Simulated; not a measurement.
# Offsets and T(E) for CdSe/CdS, part 2 of 4

Is the second crystal in CdSe/CdS a barrier for electrons, for holes, or both? The lead is CdSe wurtzite(0001) and the layer set into it CdS wurtzite(0001), on a common net of side 4.295 Å (-2.2 % and +2.3 % against typed lattice constants near PBE's). Layer spacings come from each crystal relaxed along the normal on that net, and the joins take bond lengths estimated from both crystals. The first steps treat the bulk crystals alone. r2SCAN has lattice constants of its own, so the true strain differs.

r2SCAN DFT, plane waves, PAW files (the session's first sound run).

So far. Step 3 (The bulk crystal and its band edges, strain -0.0216 …): The searched edges give 1.09 eV, as on the mesh.

## 4. Relaxing along the normal, strain 0.0226, crystal CdS wurtzite(0001)

System of this step: CdS. The structure is hexagonal, space group P6_3mc (No. 186). Conventional cell: a = 4.295 Å, b = 4.295 Å, c = 6.732 Å, α = 90.00°, β = 90.00°, γ = 120.00°. Cd has 4 S at 2.54 to 2.61 Å nearest. Nearest to S lie 4 Cd at 2.54 to 2.61 Å. Farther neighbours and most contacts between anions are not listed.

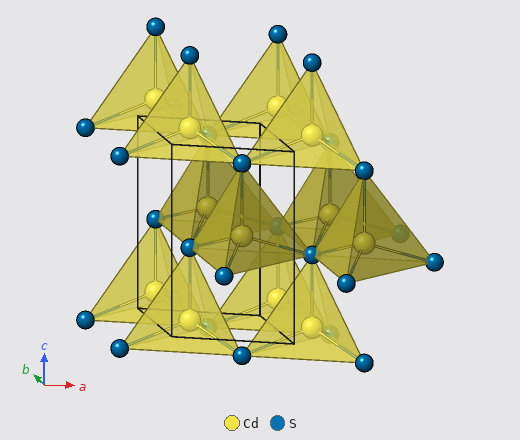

The cell of this step (cadmium yellow, sulfur blue). 2×2×1 cells are drawn. Some periodic images of atoms are drawn too.

The crystal is held to the common net and relaxed along the normal.

The input, input.yaml:

```yaml
crystal:
  lattice:
    - [4.295, 0.0, 0.0]
    - [-2.1475, 3.7195791093, 0.0]
    - [0.0, 0.0, 6.7317]
  atoms:
    - { symbol: Cd, position: [0.3333333333, 0.6666666667, 0.0] }
    - { symbol: S, position: [0.3333333333, 0.6666666667, 0.377] }
    - { symbol: Cd, position: [0.6666666667, 0.3333333333, 0.5] }
    - { symbol: S, position: [0.6666666667, 0.3333333333, 0.877] }
kpoints:
  mp_grid: { grid: [6, 6, 4] }
scf:
  occupations: { method: fixed }
  max_iter: 120
hamiltonian:
  xc: r2scan
output: {}
relax:
  f_tol: 0.01
  max_steps: 40
  cell: { fix: [a, b, angles] }
```

Launch:

```bash
> dft run input.yaml --threads 8 --pin off --max-ram 16384MiB --backend cpu --events-out ev --progress --plain --runs-dir out
```

Numbers of over 12 decimals in the logs are rounded to 6 here.

Log:

```text
[...]
Crystal: 4 atoms, lattice volume = 107.543 Å³
Basis set: ecut = 500 eV, 2755 PW (Γ), exchange–correlation on 128×128×200 points (64 copies of the dense FFT grid, shifted against one another)
Bands: 32, of which v1, the nominal top of the filled ones, is band 26 counted from 1 (25 counted from 0)
Symmetry: 12 space group operations
[...]
k-points: 21 of 144 (time reversal used)
[...]
SCF iter   1: F=—  HF=-18351.127187 eV  |F-HF|=—  |Δ(HF+E_count)|=         —  Δρ=5.81e-3  dr2=1.89e-2  dr2_τ=3.07e-2  ethr=1.77e-3  ⟨swp⟩=5.0  Hψ=2287  notcnv=0  defer=81
[...]
SCF iter   7: F=-18351.147034 eV  HF=-18351.147034 eV  |F-HF|=2.11e-9  |Δ(HF+E_count)|=   7.04e-8  Δρ=1.99e-6  dr2=5.33e-9  dr2_τ=7.10e-10  ethr=1.92e-10  ⟨swp⟩=4.0  Hψ=2205  notcnv=0
SCF 1 converged in 7 iterations: F = -18351.147034 eV  dr2 = 5.33e-9
[...]
relax step   1: F+E_penalty+E_count = -18351.14703377 eV  Δ(F+E_penalty+E_count) = +0.000e0 eV  max|allowed force component| = 2.135e-1 eV/Å  Δτ_max = 0.0000 Å  P = -2.910 GPa  Ω = 107.543 Å³  fix = [a, b, alpha, beta, gamma]  reactions: a -3.935, b -3.935 GPa  (7 SCF iters, dr2 threshold 1.00e-7 eV, accepted)
Crystal: 4 atoms, lattice volume = 105.054 Å³
Basis set: ecut = 500 eV, 2681 PW (Γ), exchange–correlation on 128×128×200 points (64 copies of the dense FFT grid, shifted against one another)
[...]
SCF iter   7: F=-18351.172253 eV  HF=-18351.172253 eV  |F-HF|=1.45e-8  |Δ(HF+E_count)|=   8.93e-8  Δρ=5.82e-6  dr2=3.78e-8  dr2_τ=2.79e-9  ethr=7.69e-10  ⟨swp⟩=4.0  Hψ=2114  notcnv=0
SCF 2 converged in 7 iterations: F = -18351.172253 eV  dr2 = 3.78e-8
[...]
relax step   2: F+E_penalty+E_count = -18351.17225280 eV  Δ(F+E_penalty+E_count) = -2.522e-2 eV  max|allowed force component| = 1.023e-1 eV/Å  Δτ_max = 0.0338 Å  P = -1.886 GPa  Ω = 105.054 Å³  energy of the carried Pulay correction = +7.212e-4 eV  fix = [a, b, alpha, beta, gamma]  reactions: a -3.018, b -3.018 GPa  (7 SCF iters, dr2 threshold 4.00e-7 eV, accepted)
Crystal: 4 atoms, lattice volume = 104.859 Å³
[...]
SCF iter   6: F=-18351.174918 eV  HF=-18351.174918 eV  |F-HF|=5.80e-8  |Δ(HF+E_count)|=   2.30e-7  Δρ=1.18e-5  dr2=1.40e-7  dr2_τ=3.20e-9  ethr=7.69e-10  ⟨swp⟩=4.0  Hψ=2184  notcnv=0
SCF 3 converged in 6 iterations: F = -18351.174918 eV  dr2 = 1.40e-7
relax step   3: F+E_penalty+E_count = -18351.17491797 eV  Δ(F+E_penalty+E_count) = -2.665e-3 eV  max|allowed force component| = 7.207e-3 eV/Å  Δτ_max = 0.0134 Å  P = -1.874 GPa  Ω = 104.859 Å³  energy of the carried Pulay correction = +7.783e-4 eV  fix = [a, b, alpha, beta, gamma]  reactions: a -2.796, b -2.796 GPa  (6 SCF iters, dr2 threshold 4.00e-7 eV, accepted)
Basis set: ecut = 500 eV, 2681 PW (Γ), exchange–correlation on 128×128×192 points (64 copies of the dense FFT grid, shifted against one another)
[...]
SCF iter   5: F=-18351.174230 eV  HF=-18351.174230 eV  |F-HF|=2.55e-11  |Δ(HF+E_count)|=  4.87e-10  Δρ=2.05e-7  dr2=2.73e-11  dr2_τ=7.65e-12  ethr=1.00e-12  ⟨swp⟩=3.0  Hψ=2818  notcnv=0
SCF 4 converged in 5 iterations: F = -18351.174230 eV  dr2 = 2.73e-11
relax step   4: F+E_penalty+E_count = -18351.17422957 eV  Δ(F+E_penalty+E_count) = +6.884e-4 eV  max|allowed force component| = 7.138e-3 eV/Å  Δτ_max = 0.0000 Å  P = -1.880 GPa  Ω = 104.859 Å³  fix = [a, b, alpha, beta, gamma]  reactions: a -2.799, b -2.799 GPa  stress off target by 4.09e-2 GPa on what of the cell is left free  SCF on the basis re-selected at this cell (its energy is not comparable with the rows above)  (5 SCF iters)
[...]
SCF converged after 5 iterations
Free energy (F): -18351.174230 eV
[...]
Internal energy: -18351.174230 eV  (E = F + TS)
E sigma→0 (E₀):  -18351.174230 eV
Fermi energy:    5.930064 eV
[...]
--- Forces (eV/Å), atoms counted from 1 ---
  atom   1  Cd     0.00000000    -0.00000000    -0.00712431
  atom   2  S     -0.00000000    -0.00000000     0.00715159
  atom   3  Cd     0.00000000     0.00000000    -0.00712431
  atom   4  S      0.00000000     0.00000000     0.00715159
  max |Σ_I F_I| component: 5.45e-5 eV/Å
--- Stress (GPa, compression-positive) ---
       -2.799324       0.000000       0.000000
        0.000000      -2.799324      -0.000000
        0.000000      -0.000000      -0.040924
  P = ⅓ Tr σ = -1.8799 GPa (-18.799 kbar)
--- Relaxed structure (3 steps of the walk, 3 accepted, 1 SCFs on fresh bases) ---
[...]
cell:  # Å, volume = 104.8593 Å³
    - [4.295000, 0, 0]
    - [-2.147500, 3.719579, 0]
    - [0, 0, 6.563721]
  atoms:
    - { symbol: Cd, position: [0.333333, 0.666667, -0.00700502] }
    - { symbol: S, position: [0.333333, 0.666667, 0.384005] }
    - { symbol: Cd, position: [0.666667, 0.333333, 0.492995] }
    - { symbol: S, position: [0.666667, 0.333333, 0.884005] }
```

Wall time 6.6 s (8 threads of Arm Neoverse V2, shared host); peak memory 0.65 GiB.

Relaxation path:

```
step  energy less that of the first step (eV)  largest force component (eV/Å)  pressure (GPa)  volume (Å³)
   1                                   0.0000                          0.2135           -2.91       107.54
   2                                  -0.0252                          0.1023           -1.89       105.05
   3                                  -0.0279                          0.0072           -1.87       104.86
  4*                                  -0.0272                          0.0071           -1.88       104.86
```

Relaxation steps marked * repeat the geometry before them on a plane-wave basis chosen anew for their cell, so energy and pressure can jump there.

The run keeps the 12 symmetry operations that it works with, so distortions that break them were not tested.

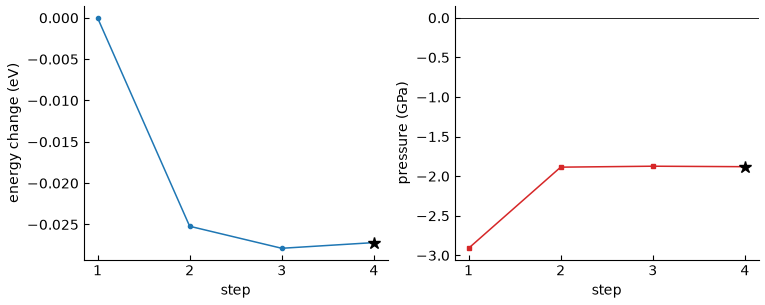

Energy and pressure along the relaxation. Stars mark steps on a basis chosen anew.

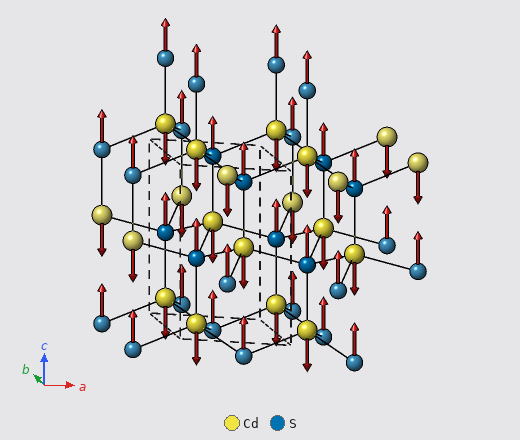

Displacements in the relaxation, exaggerated, measured against the changing cell; the longest in the cell stands for 0.05 Å. 2×2×1 cells are drawn. Some periodic images of atoms are drawn too.

```
conventional cell, symmetrised  before  after  change
                         a (Å)   4.295  4.295  +0.0 %
                         b (Å)   4.295  4.295  +0.0 %
                         c (Å)   6.732  6.564  -2.5 %
              volume (Å³/atom)   26.89  26.21  -2.5 %
```

The atoms that moved most (Å, as changes of fractional coordinates times the final cell):

```csv
atom,dx,dy,dz,length
S4,0.000,0.000,0.046,0.046
Cd1,0.000,0.000,-0.046,0.046
Cd3,0.000,0.000,-0.046,0.046
S2,0.000,0.000,0.046,0.046
```

The relaxed structure:

```cif
data_structure
_symmetry_space_group_name_H-M 'P 1'
_symmetry_Int_Tables_number 1
_cell_length_a 4.2950
_cell_length_b 4.2950
_cell_length_c 6.5637
_cell_angle_alpha 90.000
_cell_angle_beta 90.000
_cell_angle_gamma 120.000
_cell_volume 104.86
loop_
_atom_site_label
_atom_site_type_symbol
_atom_site_fract_x
_atom_site_fract_y
_atom_site_fract_z
_atom_site_occupancy
Cd1 Cd 0.33333 0.66667 0.99299 1
S2 S 0.33333 0.66667 0.38401 1
Cd3 Cd 0.66667 0.33333 0.49299 1
S4 S 0.66667 0.33333 0.88401 1
```

Numbers from this step:

| Item | Value |
| --- | --- |
| free energy | -18351.1742 eV |
| Fermi energy | 5.930 eV |
| pressure | -1.880 GPa |

The relaxation ends with a largest force component of 0.0071 eV/Å.

## 5. The bulk crystal and its band edges, strain 0.0226, crystal CdS wurtzite(0001)

The band edges of the next crystal.

The input, input.yaml:

```yaml
crystal:
  lattice:
    - [4.295, 0.0, 0.0]
    - [-2.1475, 3.7195791093, 0.0]
    - [0.0, 0.0, 6.5637205006]
  atoms:
    - { symbol: Cd, position: [0.3333333333, 0.6666666667, -0.007005023] }
    - { symbol: S, position: [0.3333333333, 0.6666666667, 0.384005023] }
    - { symbol: Cd, position: [0.6666666667, 0.3333333333, 0.492994977] }
    - { symbol: S, position: [0.6666666667, 0.3333333333, 0.884005023] }
kpoints:
  mp_grid: { grid: [8, 8, 4] }
  band_path: { path: [VBM, CBM], npoints: 24 }
scf:
  occupations: { method: fixed }
  max_iter: 120
hamiltonian:
  xc: r2scan
output:
  eigenvalues: true
checkpoint:
  write: CdS.run
  compress: false
  write_wavefunctions: false
```

Log:

```text
[...]
Crystal: 4 atoms, lattice volume = 104.859 Å³
Basis set: ecut = 500 eV, 2681 PW (Γ), exchange–correlation on 128×128×192 points (64 copies of the dense FFT grid, shifted against one another)
Bands: 32, of which v1, the nominal top of the filled ones, is band 26 counted from 1 (25 counted from 0)
Symmetry: 12 space group operations
[...]
k-points: 30 of 256 (time reversal used)
[...]
SCF iter   1: F=—  HF=-18351.154303 eV  |F-HF|=—  |Δ(HF+E_count)|=         —  Δρ=5.86e-3  dr2=1.86e-2  dr2_τ=3.12e-2  ethr=1.77e-3  ⟨swp⟩=5.0  Hψ=3273  notcnv=0  defer=118
[...]
SCF iter   7: F=-18351.175435 eV  HF=-18351.175435 eV  |F-HF|=3.09e-9  |Δ(HF+E_count)|=   4.99e-8  Δρ=2.01e-6  dr2=5.39e-9  dr2_τ=6.54e-10  ethr=1.92e-10  ⟨swp⟩=8.4  Hψ=3611  notcnv=0
SCF 1 converged in 7 iterations: F = -18351.175435 eV  dr2 = 5.39e-9
[...]
SCF converged after 7 iterations
Free energy (F): -18351.175435 eV
[...]
Internal energy: -18351.175435 eV  (E = F + TS)
E sigma→0 (E₀):  -18351.175435 eV
Fermi energy:    5.929499 eV
[...]
--- Band table (eV; the first three rows and the last of 30) ---
  k-point 0: bands = [... 22 lower, 5.0554, 5.8182, 5.8182, 5.9295, 7.4414, 8.6358, 12.6209, 12.6209, ... 2 higher]
  k-point 1: bands = [... 22 lower, 5.1633, 5.1633, 5.7028, 5.7028, 8.2799, 8.7896, 12.6580, 12.6580, ... 2 higher]
  k-point 2: bands = [... 22 lower, 5.4292, 5.4292, 5.4292, 5.4292, 8.9655, 8.9655, 12.5994, 12.5994, ... 2 higher]
  k-point 29: bands = [... 22 lower, 3.6997, 3.6997, 5.0601, 5.0601, 10.8066, 10.8066, 12.1272, 12.1272, ... 2 higher]
```

Elapsed: 5.3 s, on 8 threads; peak memory 0.64 GiB; 38 s of CPU time.

Numbers from this step:

```yaml
free_energy: -18351.1754 eV
fermi_energy: 5.929 eV
gap_on_the_k_mesh: 1.512 eV
gap_on_path: 1.512 eV, by band count; negative where bands overlap
```

Levels at VBM (eV): -7.83, -7.83, -7.81, -7.76, -7.76, -7.47, -7.47, -7.37, -7.37, -6.99, -3.98, -0.87, -0.87, -0.11, -0.11, 0.00, 1.51, 2.71, 6.69, 6.69, 7.86, 7.86.

The searched edges give 1.51 eV, as on the mesh.

## 6. T(E) of the stack, stack CdSe 16 / CdS 4, barrier thickness 6.68 Å

This step: r2SCAN DFT, plane waves, PAW files; ballistic transmission by layer matching, the first crystal as both leads.

System of this step: CdSe (16) / CdS (4). The cell holds 20 atoms: 8 Se, 10 Cd and 2 S. Cell: a = 4.295 Å, b = 4.295 Å, c = 35.146 Å, α = 90.0°, β = 90.0°, γ = 120.0°. Regions: 0: CdSe, 16 atoms (8 Se and 8 Cd); 1: CdS, 4 atoms (2 S and 2 Cd). The structure's axis is c.

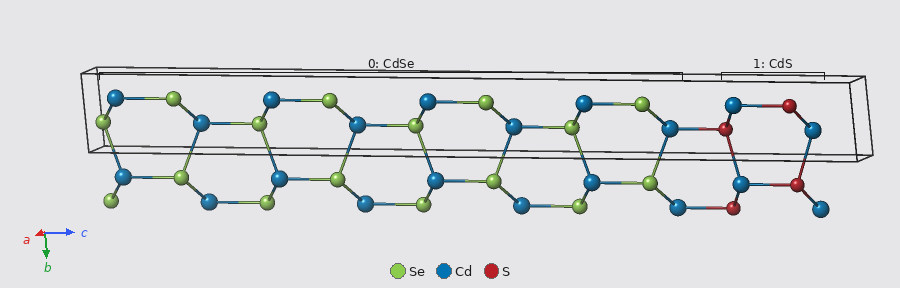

The cell of this step (selenium green, cadmium blue, sulfur red). 1×2×1 cells are drawn.

The layer is set into the first crystal, whose middle serves as both leads. T(E) is solved over a window about the lead's gap, at the wavevectors (0, 0).

The input, input.yaml:

```yaml
crystal:
  lattice:
    - [4.295, 0.0, 0.0]
    - [-2.1475, 3.7195791093, 0.0]
    - [0.0, 0.0, 35.1461118574]
  atoms:
    - { symbol: Se, position: [0.3333333333, 0.6666666667, 0.0] }
    - { symbol: Cd, position: [0.6666666667, 0.3333333333, 0.0261320887] }
    - { symbol: Se, position: [0.6666666667, 0.3333333333, 0.1016555952] }
    - { symbol: Cd, position: [0.3333333333, 0.6666666667, 0.1277876839] }
    - { symbol: Se, position: [0.3333333333, 0.6666666667, 0.2033111904] }
    - { symbol: Cd, position: [0.6666666667, 0.3333333333, 0.2294432791] }
    - { symbol: Se, position: [0.6666666667, 0.3333333333, 0.3049667856] }
    - { symbol: Cd, position: [0.3333333333, 0.6666666667, 0.3310988742] }
    - { symbol: Se, position: [0.3333333333, 0.6666666667, 0.4066223808] }
    - { symbol: Cd, position: [0.6666666667, 0.3333333333, 0.4327544694] }
    - { symbol: Se, position: [0.6666666667, 0.3333333333, 0.508277976] }
    - { symbol: Cd, position: [0.3333333333, 0.6666666667, 0.5344100646] }
    - { symbol: Se, position: [0.3333333333, 0.6666666667, 0.6099335712] }
    - { symbol: Cd, position: [0.6666666667, 0.3333333333, 0.6360656598] }
    - { symbol: Se, position: [0.6666666667, 0.3333333333, 0.7115891664] }
    - { symbol: Cd, position: [0.3333333333, 0.6666666667, 0.737721255] }
    - { symbol: S, position: [0.3333333333, 0.6666666667, 0.8098606468] }
    - { symbol: Cd, position: [0.6666666667, 0.3333333333, 0.8302150916] }
    - { symbol: S, position: [0.6666666667, 0.3333333333, 0.903238266] }
    - { symbol: Cd, position: [0.3333333333, 0.6666666667, 0.9235927108] }
kpoints:
  mp_grid: { grid: [8, 8, 1] }
scf:
  occupations: { method: fermi_dirac, width: 0.02585 }
  max_iter: 120
hamiltonian:
  xc: r2scan
output:
  eigenvalues: true
  transmission:
    leads: [[6, 10]]
    kpoints: [[0.0, 0.0]]
    e_range: [-2.04, 2.56]
    de: 0.06
  write_potential: true
  write_density: true
  volumetric_format: npy
```

Log:

```text
[...]
Crystal: 20 atoms, lattice volume = 561.480 Å³
Basis set: ecut = 500 eV, 14295 PW (Γ), exchange–correlation on 128×128×1080 points (64 copies of the dense FFT grid, shifted against one another)
Bands: 204, of which v1, the nominal top of the filled ones, is band 170 counted from 1 (169 counted from 0)
Symmetry: 6 space group operations
[...]
k-points: 10 of 64 (time reversal used)
[...]
SCF iter   1: F=—  HF=-128333.741774 eV  |F-HF|=—  |Δ(HF+E_count)|=         —  Δρ=5.35e-3  dr2=1.02e-1  dr2_τ=1.52e-1  ethr=1.77e-3  ⟨swp⟩=6.0  Hψ=7157  notcnv=0  defer=17
[...]
SCF iter   8: F=-128333.832094 eV  HF=-128333.832094 eV  |F-HF|=9.52e-9  |Δ(HF+E_count)|=   1.12e-7  Δρ=1.45e-6  dr2=1.96e-8  dr2_τ=8.83e-10  ethr=2.94e-11  ⟨swp⟩=9.3  Hψ=8260  notcnv=0
SCF 1 converged in 8 iterations: F = -128333.832094 eV  dr2 = 1.96e-8
[...]
transmission: 10 of 48 steps passed
transmission: 26 of 48 steps passed
transmission: 42 of 48 steps passed
transmission: 48 of 48 steps passed
SCF converged after 8 iterations
Free energy (F): -128333.832094 eV
[...]
Internal energy: -128333.832094 eV  (E = F + TS)
E sigma→0 (E₀):  -128333.832094 eV
Fermi energy:    7.455452 eV
[...]
--- Band table (eV; the first three rows and the last of 10) ---
  k-point 0: bands = [... 166 lower, 6.8117, 6.8117, 6.9349, 6.9349, 7.9570, 8.6528, 8.6807, 9.2374, ... 30 higher]
  k-point 1: bands = [... 166 lower, 6.5851, 6.6408, 6.6892, 6.8184, 8.7748, 9.1960, 9.2544, 9.7682, ... 30 higher]
  k-point 2: bands = [... 166 lower, 6.2891, 6.3513, 6.4013, 6.5410, 9.7235, 9.8900, 9.9545, 10.3140, ... 30 higher]
  k-point 9: bands = [... 166 lower, 5.4858, 5.5281, 5.7067, 5.7486, 10.8967, 10.9102, 11.1714, 11.2091, ... 30 higher]
--- Transmission ---
  basis      : 163 plane waves across, 48 finite elements along
  points     : 1, as listed
  energies   : 77 from -2.040000 to 2.520000 eV about the Fermi level, 0.060000 eV apart; the leads are filled to 0.000000 eV, and channels, transmission and decay are at -0.000000 eV
  crystal 0  : Se2Cd2, at the sites [6, 10], period 7.1456 Å, over 28.58 Å; its Hamiltonian steps by up to 111.9 meV: too much for a lead, lay more layers or, if its atoms are ordered, name the step of that order
    offset         : up to 0.0000 Å between an atom of the period and one for which it stands
    channels       : 0.000000e0 a spin
    conductance    : none, the energies end too early or step too widely for 300 K: set another output.transmission.e_range or a lower de, or, where they end at an eighth of basis.ecutwfc, a higher one
    slowest decay  : 0.0828 /Å at (0.0000, 0.0000)
  junction   : crystal 0 to crystal 0, 19.65 to 47.65 Å
    transmission   : 0.000000e0 a spin
[...]
```

Elapsed: 39 s, on 8 threads; peak memory 6 GiB.

The run converged, but its result is set aside: the leads' potential steps by 112 meV from one period to the next, far too much for a lead.

(Part 2 of 4 ends here.)

[Logs are printed without paths, hosts, clocks, repeated set-up lines and the standing remarks that a program may print on its own settings, such as how far it seeks lower states.]

[Hosts, paths, dates, database ids (printed as entryN), source tags and the programs' standing remarks are cut or masked in the printed files.]
